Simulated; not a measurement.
Run report: BH$_{4}$OF, geometry relaxation

BH$_{4}$OF, computed with UKS PBE0/def2-SVP.

The input holds or restrains some coordinates. It belongs to a series of runs on one base structure; here: pulled along the bonds that form and break, towards end B.

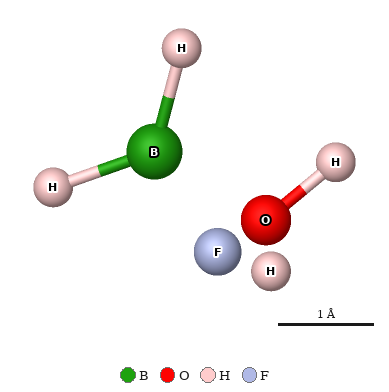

**Figure 1.** The starting structure (ball-and-stick view, seen at a tilt). Bond lengths as drawn: B–H 1.16 Å and H–O 0.96 Å.

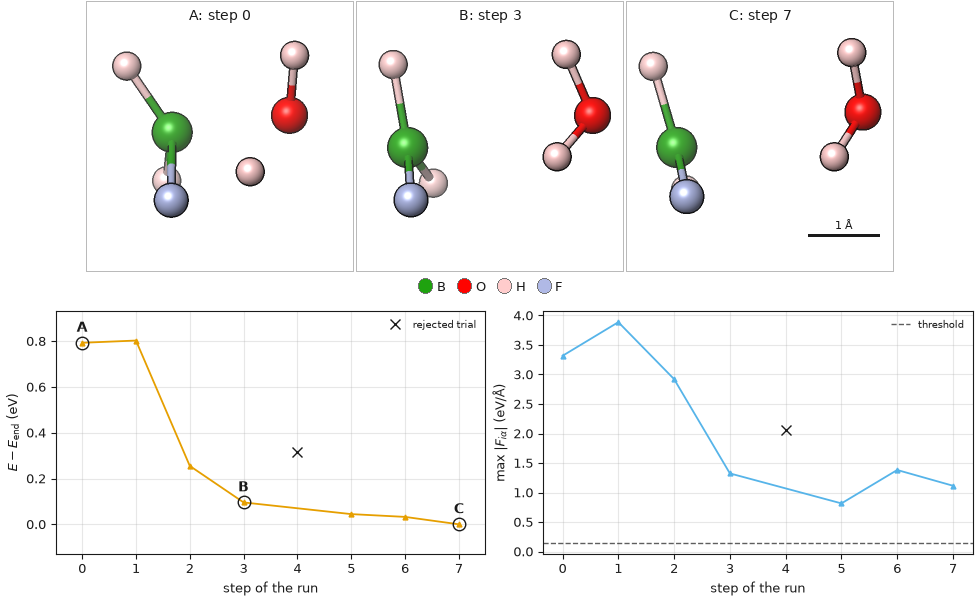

**Figure 2.** Frames of the restrained relaxation (ball-and-stick view, seen at a tilt) above the curves, on which the letters mark them (the first geometry is step 0 here and step 1 in the log).

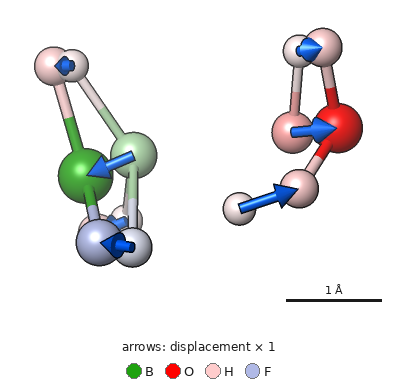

**Figure 3.** Start (faint) and end (solid) with the displacements as blue arrows, at true length (ball-and-stick view, seen at a tilt). The two geometries are laid on each other by the best rigid fit. The atom that moves furthest after the best rigid fit is H5 (0.66 Å). Largest moves by element: H 0.66 Å, B 0.55 Å, O 0.53 Å, F 0.42 Å. Among the contacts that change: B1–F6 1.679 → 1.365 Å, O2–H5 1.272 → 0.968 Å, B1–H4 1.163 → 1.207 Å, B1–H3 1.161 → 1.204 Å. New bonds form: O2–H5 (1.27 → 0.97 Å). Among the angles that change: H3–B1–F6 108.1° → 117.6°, H4–B1–F6 108.6° → 116.5°. The energy falls by 0.793 eV in 7 geometry steps. The largest force component goes from 3.3 to 1.1 eV/Å. The line search rejected the trial step at point 4 (counted from 0) and went back. (Atoms are counted from 1 in the order of the input.)

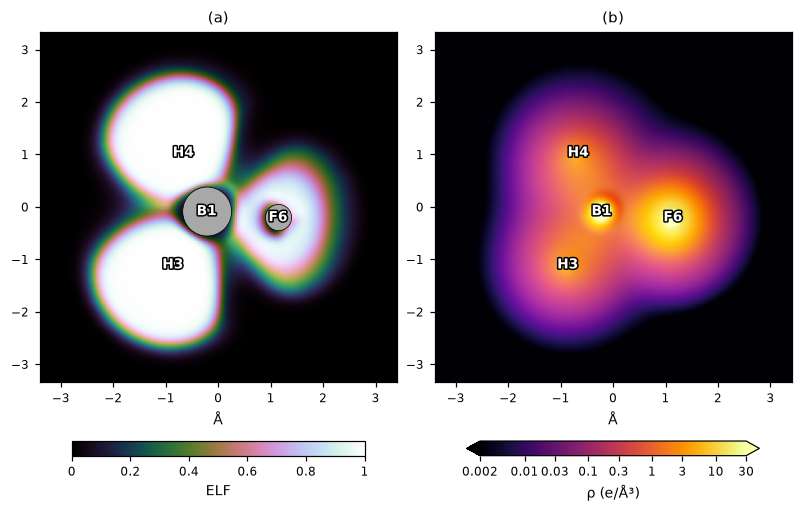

**Figure 4.** (a) electron localisation function; (b) electron density on the plane of atoms H3, B1 and F6. Grey discs, where drawn, cover atomic cores. The section cuts through B, H and F sites. B–F (1.37 Å): ρ is about 1.9 e/Å³ halfway; the ELF peaks at about 0.85 between the atoms, which marks a shared but strongly polarised pair. B–H (1.20 Å): ρ at the midpoint is about 1.3 e/Å³; the ELF climbs to about 1 towards the hydrogen, as it does in any bond to H; a covalent bond by its length.

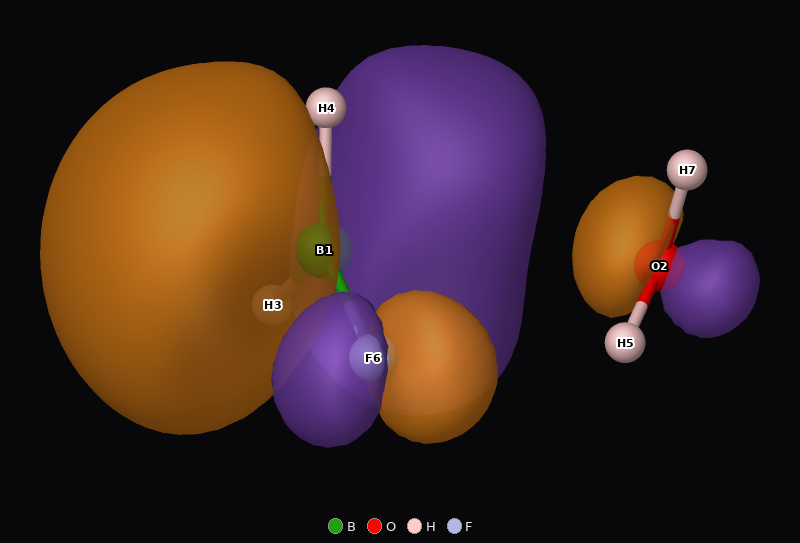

**Figure 5.** The LUMO (β) at ±0.08 Å⁻³ᐟ² (orange and purple are the two phases), seen face on. It lies mainly on B1 (65 %) and F6 (10 %). Its energy is −0.80 eV.

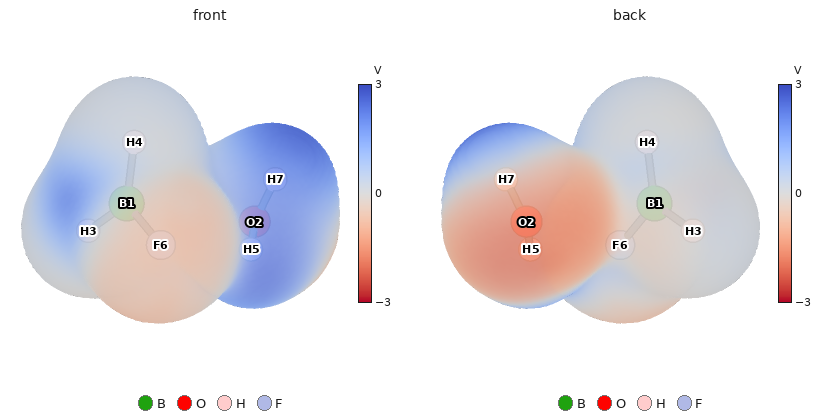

**Figure 6.** The molecular electrostatic potential painted on the density surface at 0.002 e/bohr³, seen at a tilt and from behind; red is negative and blue positive.

The input that produced these results follows, with the program's output.

Input file:
```yaml
crystal:
  periodic: [false, false, false]
  atoms:
    - { symbol: B, position_ang: [-0.6869, -0.1147, -0.1229] }
    - { symbol: O, position_ang: [0.8266, 0.7197, -0.3666] }
    - { symbol: H, position_ang: [-1.1359, -0.4373, -1.1436] }
    - { symbol: H, position_ang: [-1.2827, 0.311, 0.7807] }
    - { symbol: H, position_ang: [1.0295, -0.4586, 0.0677] }
    - { symbol: F, position_ang: [0.3061, -1.3532, 0.4251] }
    - { symbol: H, position_ang: [0.9433, 1.3331, 0.3596] }
magnetization:
  spin_polarized: true
basis:
  gaussian: { orbitals: def2-SVP }
hamiltonian:
  xc: pbe0
relax:
  f_tol: 0.15
  max_steps: 25
  restrain:
    - { distance: [0, 5], at: 1.41, k: 30.0 }
    - { distance: [4, 1], at: 0.97, k: 30.0 }
    - { distance: [0, 1], at: 2.8, k: 30.0 }
    - { distance: [4, 5], at: 2.18, k: 30.0 }
output:
  orbitals: {}
```

Command:
```bash
dft run input.yaml --threads 2 --pin off --max-ram 3072MiB --backend cpu --events-out ev --progress --plain --runs-dir out
```

The program's output:
```
The last accepted step is kept in [file] (removed where the run ends without a failure and the disk answers)
Engine: dft, x86_64-unknown-linux-gnu
Functional definition: PBE0
  parameter a = 0.25
  parameter kappa = 0.804
  parameter beta = 0.06672455060314922
  exchange = (1 - a)*pbe_x(kappa = kappa, mu = beta*pi^2/3) + a*exact_x
  correlation = pbe_c(beta = beta)
667 factors; integrals over basis functions are off by at most 3.5e-4 eV
mean field evaluation 1: about -5492.6172 eV, gradient 2.8e1 eV
mean field evaluation 2: about -5489.9929 eV, gradient 3.9e1 eV
mean field evaluation 4: about -5495.2121 eV, gradient 1.8e0 eV
mean field evaluation 8: about -5495.2487 eV, gradient 3.8e-2 eV
mean field -5495.24865637 eV, -201.9466633084 hartree, gradient 2.2e-5 eV, S^2 0.000000; 0 other end points of the search recorded, 0 dependent functions left out
the calculation of the forces begins
reference -5495.24867582 eV, -201.9466640232 hartree; 13, 13 occupied and 49, 49 virtual orbitals, 667 factors
relax step   1: F+E_penalty+E_count = -5495.24865637 eV  Δ(F+E_penalty+E_count) = +0.000e0 eV  max|allowed force component| = 3.316e0 eV/Å  E_restraint = 33.40843944 eV  max|allowed force component, restraints' pulls added| = 3.136e1 eV/Å  Δτ_max = 0.0000 Å  (26 SCF iters, accepted)
  distance B 0 - F 5 = 1.6794 Å
  distance H 4 - O 1 = 1.2721 Å
  distance B 0 - O 1 = 1.7454 Å
  distance H 4 - F 5 = 1.2047 Å
these checks for a lower state are left out or cut short: starts, cluster_reference, orbital_swaps, neighbouring_geometries, increment
667 factors; integrals over basis functions are off by at most 5.3e-4 eV
mean field evaluation 16: about -5495.1984 eV, gradient 1.1e0 eV
mean field -5495.23881548 eV, -201.9463016622 hartree, gradient 2.4e-5 eV, S^2 0.000000; 0 other end points of the search recorded, 0 dependent functions left out
the calculation of the forces begins
reference -5495.23883510 eV, -201.9463023834 hartree; 13, 13 occupied and 49, 49 virtual orbitals, 667 factors
relax step   2: F+E_penalty+E_count = -5495.23881548 eV  Δ(F+E_penalty+E_count) = +9.841e-3 eV  max|allowed force component| = 3.886e0 eV/Å  E_restraint = 14.73230270 eV  max|allowed force component, restraints' pulls added| = 2.213e1 eV/Å  Δτ_max = 0.1950 Å  (32 SCF iters, accepted)
  distance B 0 - F 5 = 1.5837 Å
  distance H 4 - O 1 = 1.1283 Å
  distance B 0 - O 1 = 2.0904 Å
  distance H 4 - F 5 = 1.5293 Å
these checks for a lower state are left out or cut short: starts, cluster_reference, orbital_swaps, neighbouring_geometries, increment
667 factors; integrals over basis functions are off by at most 7.3e-4 eV
mean field -5495.78634861 eV, -201.9664231335 hartree, gradient 2.6e-5 eV, S^2 0.000000; 0 other end points of the search recorded, 0 dependent functions left out
the calculation of the forces begins
reference -5495.78636911 eV, -201.9664238870 hartree; 13, 13 occupied and 49, 49 virtual orbitals, 667 factors
relax step   3: F+E_penalty+E_count = -5495.78634861 eV  Δ(F+E_penalty+E_count) = -5.475e-1 eV  max|allowed force component| = 2.921e0 eV/Å  E_restraint = 4.28936133 eV  max|allowed force component, restraints' pulls added| = 9.922e0 eV/Å  Δτ_max = 0.1949 Å  (32 SCF iters, accepted)
  distance B 0 - F 5 = 1.4758 Å
  distance H 4 - O 1 = 0.9896 Å
  distance B 0 - O 1 = 2.3866 Å
  distance H 4 - F 5 = 1.8478 Å
these checks for a lower state are left out or cut short: starts, cluster_reference, orbital_swaps, neighbouring_geometries, increment
667 factors; integrals over basis functions are off by at most 8.6e-4 eV
mean field evaluation 32: about -5495.9142 eV, gradient 4.6e-1 eV
mean field -5495.94583818 eV, -201.9722842674 hartree, gradient 1.6e-5 eV, S^2 0.000000; 0 other end points of the search recorded, 0 dependent functions left out
the calculation of the forces begins
reference -5495.94585918 eV, -201.9722850391 hartree; 13, 13 occupied and 49, 49 virtual orbitals, 667 factors
relax step   4: F+E_penalty+E_count = -5495.94583818 eV  Δ(F+E_penalty+E_count) = -1.595e-1 eV  max|allowed force component| = 1.324e0 eV/Å  E_restraint = 0.13461459 eV  max|allowed force component, restraints' pulls added| = 2.496e0 eV/Å  Δτ_max = 0.1940 Å  (28 SCF iters, accepted)
  distance B 0 - F 5 = 1.3413 Å
  distance H 4 - O 1 = 0.9496 Å
  distance B 0 - O 1 = 2.7385 Å
  distance H 4 - F 5 = 2.1727 Å
these checks for a lower state are left out or cut short: starts, cluster_reference, orbital_swaps, neighbouring_geometries, increment
667 factors; integrals over basis functions are off by at most 7.8e-4 eV
mean field -5495.72746486 eV, -201.9642591956 hartree, gradient 2.6e-5 eV, S^2 0.000000; 0 other end points of the search recorded, 0 dependent functions left out
the calculation of the forces begins
reference -5495.72748571 eV, -201.9642599619 hartree; 13, 13 occupied and 49, 49 virtual orbitals, 667 factors
relax step   5: F+E_penalty+E_count = -5495.72746486 eV  Δ(F+E_penalty+E_count) = +2.184e-1 eV  max|allowed force component| = 2.052e0 eV/Å  E_restraint = 0.05575683 eV  max|allowed force component, restraints' pulls added| = 2.719e0 eV/Å  Δτ_max = 0.1905 Å  (28 SCF iters, rejected (line search))
  distance B 0 - F 5 = 1.3603 Å
  distance H 4 - O 1 = 0.9756 Å
  distance B 0 - O 1 = 2.7658 Å
  distance H 4 - F 5 = 2.1871 Å
these checks for a lower state are left out or cut short: starts, cluster_reference, orbital_swaps, neighbouring_geometries, increment
667 factors; integrals over basis functions are off by at most 8.5e-4 eV
mean field -5495.99683706 eV, -201.9741584415 hartree, gradient 5.6e-6 eV, S^2 0.000000; 0 other end points of the search recorded, 0 dependent functions left out
the calculation of the forces begins
reference -5495.99685811 eV, -201.9741592151 hartree; 13, 13 occupied and 49, 49 virtual orbitals, 667 factors
relax step   6: F+E_penalty+E_count = -5495.99683706 eV  Δ(F+E_penalty+E_count) = -5.100e-2 eV  max|allowed force component| = 8.158e-1 eV/Å  E_restraint = 0.04746974 eV  max|allowed force component, restraints' pulls added| = 6.254e-1 eV/Å  Δτ_max = 0.0951 Å  (30 SCF iters, accepted)
  distance B 0 - F 5 = 1.3567 Å
  distance H 4 - O 1 = 0.9620 Å
  distance B 0 - O 1 = 2.7842 Å
  distance H 4 - F 5 = 2.1763 Å
these checks for a lower state are left out or cut short: starts, cluster_reference, orbital_swaps, neighbouring_geometries, increment
667 factors; integrals over basis functions are off by at most 8.1e-4 eV
mean field -5496.00902399 eV, -201.9746063031 hartree, gradient 1.1e-5 eV, S^2 0.000000; 0 other end points of the search recorded, 0 dependent functions left out
the calculation of the forces begins
reference -5496.00904522 eV, -201.9746070831 hartree; 13, 13 occupied and 49, 49 virtual orbitals, 667 factors
relax step   7: F+E_penalty+E_count = -5496.00902399 eV  Δ(F+E_penalty+E_count) = -1.219e-2 eV  max|allowed force component| = 1.382e0 eV/Å  E_restraint = 0.02787295 eV  max|allowed force component, restraints' pulls added| = 9.924e-1 eV/Å  Δτ_max = 0.0975 Å  (29 SCF iters, accepted)
  distance B 0 - F 5 = 1.3686 Å
  distance H 4 - O 1 = 0.9783 Å
  distance B 0 - O 1 = 2.7923 Å
  distance H 4 - F 5 = 2.1843 Å
these checks for a lower state are left out or cut short: starts, cluster_reference, orbital_swaps, neighbouring_geometries, increment
667 factors; integrals over basis functions are off by at most 7.9e-4 eV
mean field evaluation 64: about -5496.0414 eV, gradient 1.6e-5 eV
mean field -5496.04141257 eV, -201.9757965614 hartree, gradient 1.6e-5 eV, S^2 0.000000; 0 other end points of the search recorded, 0 dependent functions left out
the calculation of the forces begins
reference -5496.04143382 eV, -201.9757973423 hartree; 13, 13 occupied and 49, 49 virtual orbitals, 667 factors
relax step   8: F+E_penalty+E_count = -5496.04141257 eV  Δ(F+E_penalty+E_count) = -3.239e-2 eV  max|allowed force component| = 1.115e0 eV/Å  E_restraint = 0.03129013 eV  max|allowed force component, restraints' pulls added| = 6.842e-2 eV/Å  Δτ_max = 0.1500 Å  (29 SCF iters, accepted)
  distance B 0 - F 5 = 1.3655 Å
  distance H 4 - O 1 = 0.9678 Å
  distance B 0 - O 1 = 2.7906 Å
  distance H 4 - F 5 = 2.1831 Å
667 factors; integrals over basis functions are off by at most 7.9e-4 eV
mean field -5496.04141257 eV, -201.9757965614 hartree, gradient 1.6e-5 eV, S^2 0.000000; 1 other end points of the search recorded, 0 dependent functions left out
the calculation of the forces begins
reference -5496.04143382 eV, -201.9757973423 hartree; 13, 13 occupied and 49, 49 virtual orbitals, 667 factors
Total energy: -5496.04143382 eV, -201.9757973423 hartree
Atom 0 at    -1.048036    -0.528189    -0.031238 Å, force     1.114893    -0.678825     0.452176 eV/Å
Atom 1 at     1.316298     0.913725    -0.375109 Å, force    -0.247029    -0.191418     0.115837 eV/Å
Atom 2 at    -1.427555    -0.659445    -1.166778 Å, force     0.028015     0.006276    -0.004084 eV/Å
Atom 3 at    -1.501256     0.244456     0.778442 Å, force     0.002482     0.000230    -0.025974 eV/Å
Atom 4 at     1.496144     0.011237    -0.075349 Å, force     0.042662     0.150769    -0.034400 eV/Å
Atom 5 at    -0.096581    -1.396597     0.421633 Å, force    -0.963012     0.759234    -0.435137 eV/Å
Atom 6 at     1.260986     1.414813     0.448398 Å, force     0.021989    -0.046265    -0.068418 eV/Å
Dipole moment:     0.008246     0.044460     0.302750 e Å
```

Trajectory as extended XYZ (Å, eV, eV/Å), 8 frames, from step=1 to step=8:
```
7
Properties=species:S:1:pos:R:3:forces:R:3 step=1 energy=-5495.24866
B    -0.6869   -0.1147   -0.1229    3.3163  -0.1651   0.2691
O     0.8266    0.7197   -0.3666   -1.7541  -2.8672   0.3809
H    -1.1359   -0.4373   -1.1436   -0.3235  -0.2204  -0.9633
H    -1.2827    0.3110    0.7807   -0.4393   0.4838   0.8415
H     1.0295   -0.4586    0.0677   -0.3535   1.2343  -0.2402
F     0.3061   -1.3532    0.4251   -0.4937   1.3114  -0.6589
H     0.9433    1.3331    0.3596    0.0478   0.2233   0.3709
7
Properties=species:S:1:pos:R:3:forces:R:3 step=2 energy=-5495.23881
B    -0.7914   -0.2655   -0.0734    3.2905  -2.1085   0.8250
O     1.0051    0.7566   -0.3866   -1.0378  -3.8864   0.9577
H    -1.1526   -0.4477   -1.1638   -0.3319  -0.1212  -0.8642
H    -1.3016    0.3164    0.7998   -0.3182   0.5248   0.6784
H     1.1163   -0.2947    0.0077    0.0358   3.4263  -0.8953
F     0.1692   -1.4132    0.4444   -1.8714   2.2580  -1.0096
H     0.9550    1.3480    0.3718    0.2330  -0.0930   0.3081
7
Properties=species:S:1:pos:R:3:forces:R:3 step=3 energy=-5495.78635
B    -0.8876   -0.4109   -0.0228    2.9211  -2.0556   0.7569
O     1.1424    0.7860   -0.4000   -0.6696  -0.7160   0.6321
H    -1.1547   -0.4480   -1.1737   -0.3428  -0.2066  -0.3577
H    -1.3029    0.3244    0.8076   -0.2902   0.1546   0.4017
H     1.2148   -0.1355   -0.0466    0.3276   0.9982  -0.1519
F     0.0307   -1.4610    0.4588   -2.2392   2.2122  -0.9799
H     0.9573    1.3449    0.3766    0.2931  -0.3867  -0.3012
7
Properties=species:S:1:pos:R:3:forces:R:3 step=4 energy=-5495.94584
B    -0.9896   -0.5437    0.0190    1.3240   0.4646  -0.1482
O     1.3142    0.8735   -0.4090   -0.6099   0.9657   0.3611
H    -1.1887   -0.4790   -1.1673   -0.4215  -0.2931   0.0675
H    -1.3255    0.3024    0.8187   -0.3315  -0.2692   0.0621
H     1.3641   -0.0188   -0.0880    0.2987  -0.8237   0.2554
F    -0.1423   -1.4864    0.4575   -0.5945   0.1519  -0.0832
H     0.9679    1.3520    0.3690    0.3347  -0.1962  -0.5148
7
Properties=species:S:1:pos:R:3:forces:R:3 step=5 energy=-5495.72746 accepted=F
B    -0.8930   -0.4610   -0.0198   -1.0681  -2.0520   0.6724
O     1.4838    0.9059   -0.3832   -0.9828  -0.4549   0.5739
H    -1.3189   -0.5521   -1.1406    0.5240   0.3876  -0.3099
H    -1.4634    0.1722    0.8366    0.5564   0.6252  -0.0136
H     1.2828    0.0068   -0.0622    0.6178   0.3007  -0.1129
F    -0.1899   -1.5275    0.4481    0.0402   1.2583  -0.5435
H     1.0985    1.4557    0.3210    0.3126  -0.0650  -0.2664
7
Properties=species:S:1:pos:R:3:forces:R:3 step=6 energy=-5495.99684
B    -0.9811   -0.5212    0.0003    0.8158  -0.5874   0.2417
O     1.3838    0.8929   -0.3987   -0.5609   0.1600   0.3105
H    -1.2727   -0.5235   -1.1660   -0.0733  -0.0750  -0.0074
H    -1.4015    0.2532    0.8254   -0.0182   0.0020   0.0146
H     1.3663   -0.0103   -0.0681    0.2747  -0.1924   0.0663
F    -0.1437   -1.4901    0.4480   -0.6689   0.7798  -0.3716
H     1.0488    1.3990    0.3591    0.2307  -0.0870  -0.2542
7
Properties=species:S:1:pos:R:3:forces:R:3 step=7 energy=-5496.00902
B    -1.0270   -0.5310   -0.0094    1.3817  -0.5998   0.3372
O     1.3442    0.8867   -0.4149   -0.4042  -0.4126   0.9274
H    -1.3333   -0.5509   -1.1722   -0.1076  -0.1257   0.0204
H    -1.4526    0.2383    0.8184   -0.0760  -0.0664   0.0136
H     1.4552   -0.0052   -0.0285    0.0730   0.5270  -0.3348
F    -0.1152   -1.4528    0.4290   -1.0587   0.8835  -0.4473
H     1.1288    1.4150    0.3775    0.1918  -0.2059  -0.5165
7
Properties=species:S:1:pos:R:3:forces:R:3 step=8 energy=-5496.04141
B    -1.0480   -0.5282   -0.0312    1.1149  -0.6788   0.4522
O     1.3163    0.9137   -0.3751   -0.2470  -0.1914   0.1158
H    -1.4276   -0.6594   -1.1668    0.0280   0.0063  -0.0041
H    -1.5013    0.2445    0.7784    0.0025   0.0002  -0.0260
H     1.4961    0.0112   -0.0753    0.0427   0.1508  -0.0344
F    -0.0966   -1.3966    0.4216   -0.9630   0.7592  -0.4351
H     1.2610    1.4148    0.4484    0.0220  -0.0463  -0.0684
```

Summary:

```csv
quantity,value
outcome,converged under the restraints of the input
total energy,−5496.0414 eV
mean-field energy,−5496.0414 eV
"largest force (length of the vector) at the end, held atoms and coordinates included",1.381 eV/Å
hardware,"2 threads of Intel Xeon @ 2.50GHz (Skylake/Cascade Lake), 16 GiB of memory available, shared host"
wall time,20 s (CPU time 37 s)
peak memory,0.17 GiB
```
